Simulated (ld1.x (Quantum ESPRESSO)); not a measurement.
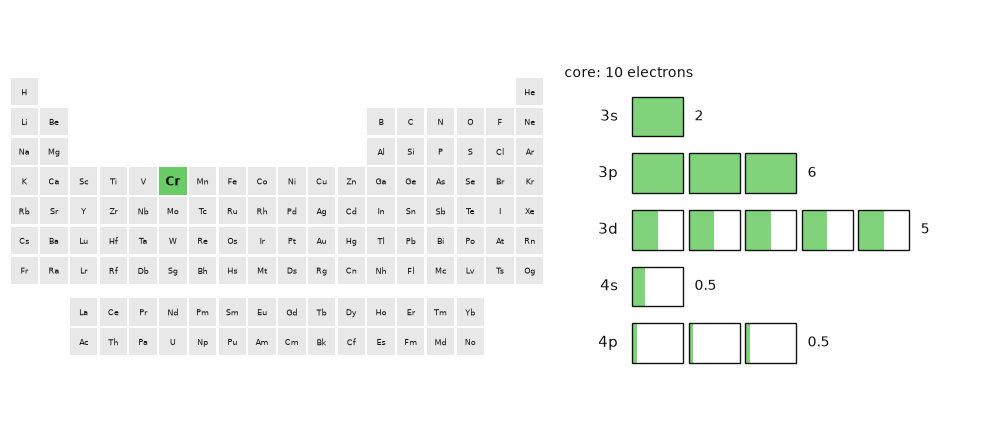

Figure 1. Left, the place of chromium in the periodic table; right, the valence shells of the reference configuration: a box for each of the 2l + 1 orbitals, shaded by the share of the shell that is filled, with the electron count at the right. The shells are those of the unaltered input.

Pseudopotential generation, with input and output: Cr

System: chromium (Cr, Z = 24), core [Ne], reference valence 3s2 3p6 3d5 4s0.5 4p0.5, valence charge 14. (This line and the method describe the unaltered input from which the odd one was made.)
Method: PAW potential, PBEsol, scalar-relativistic, made with ld1.x (Quantum ESPRESSO) 7.5.

Input:
```
 &input
   title='Cr', zed=24., rel=1, dft='PBESOL', iswitch=3,
   config='[Ar] 3d5 4s0.5 4p0.5',
   nld=3, rlderiv=2.60, eminld=-7.0, emaxld=5.0, deld=0.02
 /
 &inputp
   pseudotype=4, lpaw=.true., tm=.true., lloc=-1, rcloc=1.90,
   nlcc=.true., new_core_ps=.true.,
   which_augfun='PSQ', rmatch_augfun_nc=.true.,
   file_pseudopw='Cr.UPF', file_wfcaegen='ae.wfc', file_wfcncgen='nc.wfc', file_beta='beta', file_chi='chi', file_wfcusgen='us.wfc'
 /
6
3S  1  0   2.00   0.00  1.25  1.70  0.0
4S  2  0   0.50   0.00  1.25  1.70  0.0
3P  2  1   6.00   0.00  1.35  1.60  0.0
4P  3  1   0.50   0.00  1.35  1.60  0.0
3D  3  2   5.00   0.00  1.75  2.40  0.0
3D  3  2   0.00   1.70  1.75  2.40  0.0
 &test
   configts(1)='3s2 3p6 3d5 4s0.5 4p0.5'
 /
```

Command:
```bash
ld1.x < Cr.in > Cr.out
```

Output:
```
     Program LD1 v.7.5

 %%%%%%%%%%%%%%%%%%%%%%%%%%%%%%%%%%%%%%%%%%%%%%%%%%%%%%%%%%%%%%%%%%%%%%%%%%%%%%
     Error in routine ld1_readin (1):
     specify correct pseudotype
 %%%%%%%%%%%%%%%%%%%%%%%%%%%%%%%%%%%%%%%%%%%%%%%%%%%%%%%%%%%%%%%%%%%%%%%%%%%%%%

     stopping ...
```

Outcome:

- outcome: refused by the program
- hardware: 1 CPU thread, shared host

Diagnosis:

This input holds a deliberate fault: pseudotype changed from 3 to 4. The generator stopped with the message “ld1_readin: specify correct pseudotype”.

The run behind this lasted 0.65 s of wall time on one thread (processor not recorded).
